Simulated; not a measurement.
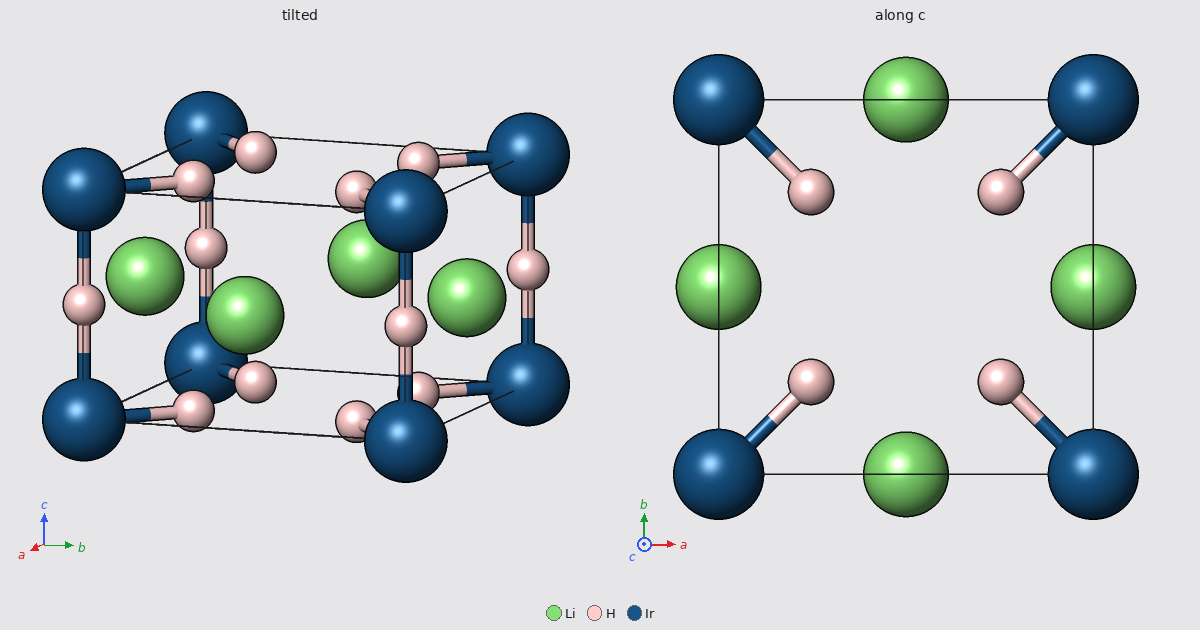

Structure drawing (ball-and-stick), viewed slightly off an axis and along the c axis. The conventional unit cell is drawn as a box.

Li$_{2}$H$_{5}$Ir, space group P4/mmm (No. 123), a = 4.812 Å, b = 4.812 Å, c = 3.264 Å, α = 90.00°, β = 90.00°, γ = 90.00°. The structure comes from a structure type filled with these elements by a generator (whether the compound takes this form wasn't checked). Earlier steps of the study, as a rule a relaxation of our own, may have changed the cell and positions, so they can lie some per cent off the listed ones. It was the input of a calculation with the program.

This one geometry was computed with an electronic-structure code (DFT, plane waves, PAW) at three levels of theory: PBE, PBE with spin-orbit coupling and LDA.

Which level gives the highest pressure at this volume, and what does that say about its equilibrium volume?

Answer. Highest: PBE (0.0 GPa) and PBE with spin-orbit coupling (0.1 GPa), which points to the largest equilibrium volume. Lowest, with the smallest volume: LDA (-3.2 GPa). Levels within 0.5 GPa of each other can't be told apart.

How does the band gap change with the level of theory?

Answer. PBE: a metal; LDA: a metal; PBE with spin-orbit coupling: a gap of 0.05 eV, indirect.

Collect the results in a table.

Answer.
| level | cutoff (eV) | k-mesh of the run's cell | gap (eV) | pressure (GPa) |
| --- | --- | --- | --- | --- |
| PBE | 420 | 8×8×12 | metal | 0.0 |
| PBE with spin-orbit coupling | 420 | 8×8×12 | 0.05 | 0.1 |
| LDA | 420 | 8×8×12 | metal | -3.2 |

Gaps are taken on the k-mesh, the band path or extra points of each run.

Wall-clock times with 8 atoms in the input: LDA single point, 30 s; PBE single point, 31 s; PBE single point with spin-orbit coupling, 40 s. They ran on 4 threads of Arm Neoverse V1. Launch command: `dft run input.yaml --threads 4 --pin off --max-ram 8192MiB --backend cpu --events-out ev --progress --plain --runs-dir out`. The times give a sense of scale, and aren't a controlled comparison. The hosts were shared, so the times are rough. The program was a development build.
